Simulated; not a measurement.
A series of calculations on Si₂H₅OCl₃

Part 1: Relaxation

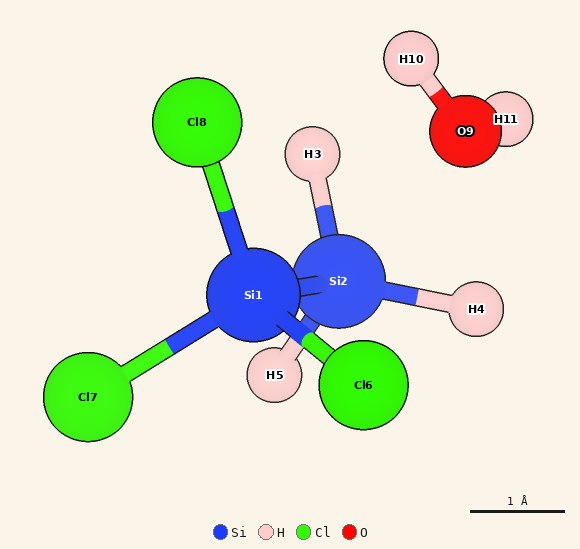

Si₂H₅OCl₃, before the relaxation. A ball-and-stick model, seen from a free direction.

The run was meant to prepare an end point of a later path (reaction) calculation, from a guessed geometry; whether the relaxed structure still is that end point isn't judged here.

Level of theory: RKS PBE/def2-SVP.

The input:
```yaml
crystal:
  periodic: [false, false, false]
  atoms:
    - { symbol: Si, position_ang: [-0.004752, 0.286844, 0.033998] }
    - { symbol: Si, position_ang: [0.026086, 0.097864, 2.283499] }
    - { symbol: H, position_ang: [-1.085672, -0.820407, 2.719021] }
    - { symbol: H, position_ang: [1.343716, -0.361307, 2.842988] }
    - { symbol: H, position_ang: [-0.265599, 1.457192, 2.867626] }
    - { symbol: Cl, position_ang: [1.86413, 0.27179, -0.857264] }
    - { symbol: Cl, position_ang: [-0.894236, 2.117254, -0.44218] }
    - { symbol: Cl, position_ang: [-1.218012, -1.140604, -0.910968] }
    - { symbol: O, position_ang: [0.817599, -2.278124, 1.060197] }
    - { symbol: H, position_ang: [-0.02371, -2.675896, 0.757339] }
    - { symbol: H, position_ang: [0.825651, -2.434305, 2.036445] }
basis:
  gaussian: { orbitals: def2-SVP }
hamiltonian:
  xc: pbe
relax:
  f_tol: 0.03
  max_steps: 50
output:
  orbitals: {}
```

Command:
```bash
dft run input.yaml --threads 4 --pin off --max-ram 5120MiB --backend cpu --events-out ev --progress --plain --runs-dir out
```

What does the optimiser find from here?

H11 moves most after the best rigid fit: 0.48 Å. By element the largest moves are H 0.48 Å, O 0.16 Å, Cl 0.12 Å, Si 0.10 Å. Some distances before and after: Si1–Si2 2.258 → 2.353 Å, O9–H11 0.989 → 0.975 Å, Si1–Cl7 2.090 → 2.080 Å, Si2–H4 1.503 → 1.498 Å. Among the angles between lasting bonds that change: Si1–Si2–H4 114.1° → 111.9°, Si2–Si1–Cl7 107.8° → 110.0°. Over 8 accepted moves (11 points after the start) the energy falls by 0.112 eV. Largest force component: 1.2 eV/Å at the start, 0.0085 eV/Å at the end. The line search rejected the trial steps at points 2, 8, 10 of the run, counted from 0. The forces were under the threshold at step 7 (counted from 0), but the run went on from there.

Final geometry:

```xyz
11

Si   -0.0279    0.3669    0.0006
Si    0.0288    0.1733    2.3446
H    -1.0365   -0.7820    2.8047
H     1.3890   -0.2121    2.8407
H    -0.3146    1.5378    2.8882
Cl    1.8485    0.3185   -0.8731
Cl   -0.9319    2.1603   -0.5425
Cl   -1.1968   -1.1395   -0.8857
O     0.8400   -2.3794    1.1851
H     0.0741   -2.6258    0.6270
H     0.7125   -2.8976    2.0011
```

The end point in the same view:

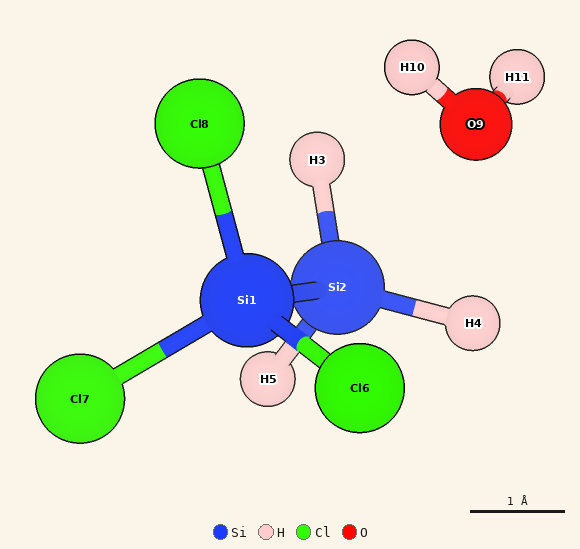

Limits of the set-up: the start holds two separate molecules, 2.3 Å apart at their closest, whose relative position is a soft coordinate and is computed without a dispersion correction.

Part 2: Relaxation

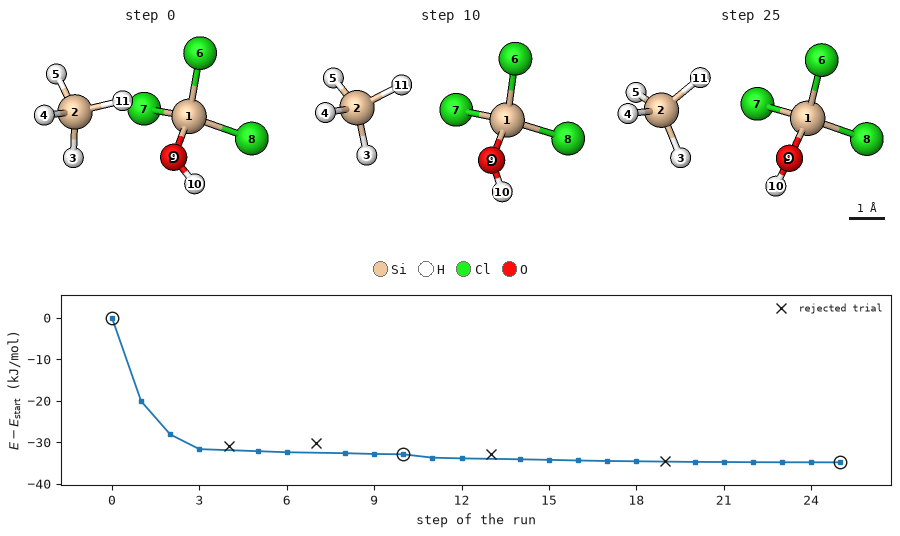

Frames of a relaxation of Si2H5OCl3, marked on the history of the run. The picture is a ball-and-stick view, seen at a tilt.

The run was meant to prepare an end point of a later path (reaction) calculation, from a guessed geometry; whether the relaxed structure still is that end point isn't judged here.

The calculation used RKS PBE/def2-SVP.

The input:
```yaml
crystal:
  periodic: [false, false, false]
  atoms:
    - { symbol: Si, position_ang: [0.001113, -0.616989, -0.412927] }
    - { symbol: Si, position_ang: [0.35204, 0.016533, 2.953029] }
    - { symbol: H, position_ang: [-0.992809, -0.642244, 2.993559] }
    - { symbol: H, position_ang: [1.117047, -0.398507, 4.184226] }
    - { symbol: H, position_ang: [0.198453, 1.511817, 2.977041] }
    - { symbol: Cl, position_ang: [1.834736, 0.25254, -0.727585] }
    - { symbol: Cl, position_ang: [-1.348543, 0.798521, 0.235626] }
    - { symbol: Cl, position_ang: [-0.70988, -1.294332, -2.240709] }
    - { symbol: O, position_ang: [0.112552, -1.972335, 0.558878] }
    - { symbol: H, position_ang: [-0.298009, -2.732243, 0.102902] }
    - { symbol: H, position_ang: [1.1185, -0.402461, 1.76666] }
basis:
  gaussian: { orbitals: def2-SVP }
hamiltonian:
  xc: pbe
relax:
  f_tol: 0.03
  max_steps: 50
```

Launched with:
```bash
dft run input.yaml --threads 4 --pin off --max-ram 5120MiB --backend cpu --events-out ev --progress --plain --runs-dir out
```

**Describe the path.**

The largest move after the best rigid fit is that of H11, 0.93 Å. Largest moves by element: H 0.93 Å, Cl 0.66 Å, Si 0.54 Å, O 0.47 Å. Some distances before and after: Si2–Cl7 3.300 → 3.869 Å, Si2–H11 1.473 → 1.501 Å, Si1–O9 1.671 → 1.652 Å, Si1–Cl8 2.075 → 2.060 Å. Bond angles that change, for instance: Si1–O9–H10 109.4° → 116.1°, Cl8–Si1–O9 105.7° → 111.9°, Cl6–Si1–O9 111.9° → 106.3°. Among other motions, groups turn about Si1–O9 by about 65°. Over 21 accepted moves (25 points after the start) the energy falls by 34.8 kJ/mol. The largest force component goes from 0.92 to 0.021 eV/Å. The line search rejected the trial steps at points 4, 7, 13, 19 of the run, counted from 0. The forces were under the threshold at step 6 (counted from 0), but the run went on from there. The run took 45 s on 4 threads of Arm Neoverse V1, on a shared host, peak memory 0.2 GiB. From step 0 to 10: H11 moves most (0.77 Å), energy −32.9 kJ/mol. From step 10 to 25: H10 moves most (0.80 Å), energy −1.94 kJ/mol.

```
step  E − E(0), kJ/mol  largest force component, eV/Å      note
   0              0.00                         0.9162          
   1            -20.08                         0.2921          
   2            -28.09                         0.4842          
   3            -31.62                         0.2901          
   4            -30.95                         0.6689  rejected
   5            -32.11                         0.0846          
   6            -32.38                         0.0232          
   7            -30.24                         1.1086  rejected
   8            -32.60                         0.0420          
   9            -32.79                         0.2422          
  10            -32.87                         0.3217          
  11            -33.68                         0.0776          
  12            -33.85                         0.1055          
  13            -32.80                         0.9538  rejected
  14            -34.07                         0.0692          
  15            -34.21                         0.2256          
  16            -34.36                         0.1815          
  17            -34.48                         0.0643          
  18            -34.55                         0.2290          
  19            -34.46                         0.2345  rejected
  20            -34.71                         0.0616          
  21            -34.72                         0.0813          
  22            -34.77                         0.0356          
  23            -34.79                         0.0523          
  24            -34.80                         0.0480          
  25            -34.81                         0.0206
```

Limits of the set-up: the start holds two separate molecules, 2.2 Å apart at their closest, whose relative position is a soft coordinate and is computed without a dispersion correction.

Part 3: Path

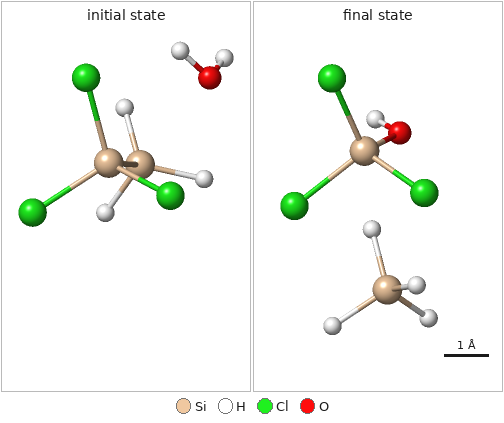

The two relaxed end points of a path for Si2H5OCl3, made up at the start of Si2H3Cl3 and H$_{2}$O. A ball-and-stick model, seen from a free direction.

Computed with RKS PBE/def2-SVP.

Set-up: 9 movable images; climbing image; force threshold 0.03 eV/Å; iteration limit 60.

Start:
```xyz
11

Si   -0.0292    0.3671    0.0009
Si    0.0260    0.1724    2.3448
H    -1.0372   -0.7859    2.8035
H     1.3867   -0.2096    2.8419
H    -0.3215    1.5358    2.8888
Cl    1.8481    0.3240   -0.8712
Cl   -0.9374    2.1583   -0.5421
Cl   -1.1934   -1.1420   -0.8872
O     0.8449   -2.3775    1.1848
H     0.0802   -2.6257    0.6260
H     0.7180   -2.8965    2.0005
```

End:
```xyz
11

Si   -0.0702   -0.7263   -0.9319
Si    0.5337    0.0143    3.3667
H    -0.5280   -0.9795    2.9854
H     1.2028   -0.4478    4.6313
H    -0.1013    1.3558    3.6020
Cl    1.9100   -0.3172   -1.2523
Cl   -1.0066    0.9018   -0.0693
Cl   -1.0026   -1.0994   -2.7306
O    -0.1170   -2.0397    0.0697
H    -0.9874   -2.2577    0.4510
H     1.5520    0.1161    2.2685
```

Question: Predict the minimum-energy path and its barrier.

Answer: Forward barrier 1.63 eV, backward barrier 2.38 eV, with image 4 at the top; the reaction energy is −0.75 eV. Image 9 lies below both ends, at −0.77 eV, which points to an intermediate minimum that so few images don't resolve. Breaking: O9–H11 (0.98 → 1.16 at the top → 3.50 Å), Si1–Si2 (2.35 → 2.71 at the top → 4.40 Å). Forming: Si1–O9 (3.11 → 1.84 at the top → 1.65 Å), Si2–H11 (3.16 → 1.93 at the top → 1.50 Å). The band converged in 55 iterations, with a climbing image at the top. At the top, the vibrational analysis gives one imaginary mode (1032i cm⁻¹), as a transition state must have.

Energies of the converged images:

```csv
image,path (Å),E (eV)
0,0.00,0.000
1,1.53,0.005
2,3.06,-0.011
3,4.59,0.543
4,6.11,1.626
5,8.04,-0.691
6,9.96,-0.749
7,11.88,-0.755
8,13.80,-0.757
9,15.73,-0.772
10,17.65,-0.750
```

The geometry at the top of the path:

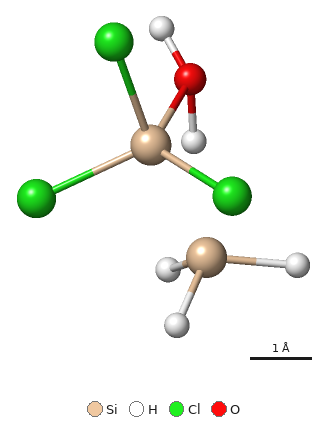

Limits of the set-up: the start holds two separate molecules, 2.5 Å apart at their closest, whose relative position is a soft coordinate and is computed without a dispersion correction.

The run took 13 min on 4 threads of Arm Neoverse V1 (shared host), peak memory 0.2 GiB.
